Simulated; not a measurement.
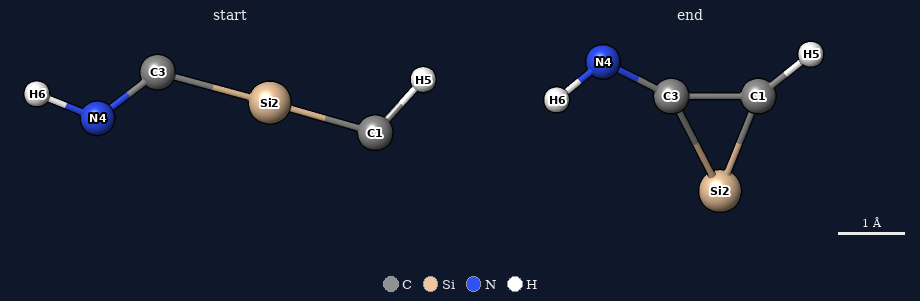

The structure of C$_{2}$H$_{2}$NSi (multiplicity 2) before (left) and after (right) a relaxation, at one scale.

The picture is a ball-and-stick view, seen at a tilt.

All numbers below come from UKS PBE0-D4/def2-TZVP.

Input file:
```yaml
crystal:
  periodic: [false, false, false]
  atoms:
    - {symbol: C, position_ang: [-1.648080, 0.426340, -1.702000]}
    - {symbol: Si, position_ang: [-0.486600, 0.241100, -0.453880]}
    - {symbol: C, position_ang: [0.765050, 0.010490, 0.855130]}
    - {symbol: N, position_ang: [1.163530, -1.028800, 1.399130]}
    - {symbol: H, position_ang: [-1.641730, 1.374730, -2.241480]}
    - {symbol: H, position_ang: [1.847840, -1.023860, 2.143100]}
basis:
  gaussian: {orbitals: def2-TZVP}
magnetization: {spin_polarized: true, initial_magnetization: 1}
hamiltonian: {xc: pbe0, dispersion: d4}
relax: {f_tol: 0.005, max_steps: 200}
```

Run as
```bash
dft run in.yaml --threads 2 --pin off --events-out ev --progress --plain --max-ram 4352MiB
```

Q: What changed between the two?

A: Over 44 accepted moves (50 points after the start) the energy falls by 340.1 kJ/mol. The largest force component goes from 2.1 to 0.0011 eV/Å. The line search rejected the trial steps at points 9, 17, 26, 36, 40, 42 of the run, counted from 0. Si2 moves most after the best rigid fit: 1.62 Å. By element the largest moves are Si 1.62 Å, H 1.44 Å, C 1.34 Å, N 1.11 Å. Some distances before and after: C1–C3 3.540 → 1.365 Å, Si2–C3 1.826 → 2.008 Å, C1–Si2 1.715 → 1.766 Å, C3–N4 1.239 → 1.249 Å. New bonds form, among them: C1–C3 (3.54 → 1.36 Å). Among the angles between lasting bonds that change: C1–Si2–C3 178.7° → 41.8°, Si2–C1–H5 116.7° → 152.0°, Si2–C3–N4 129.9° → 145.6°. Among other motions, torsion angles change about C3–N4 by about 130°. Cost: 4.1 min on 2 threads of Arm Neoverse V1 (shared host).
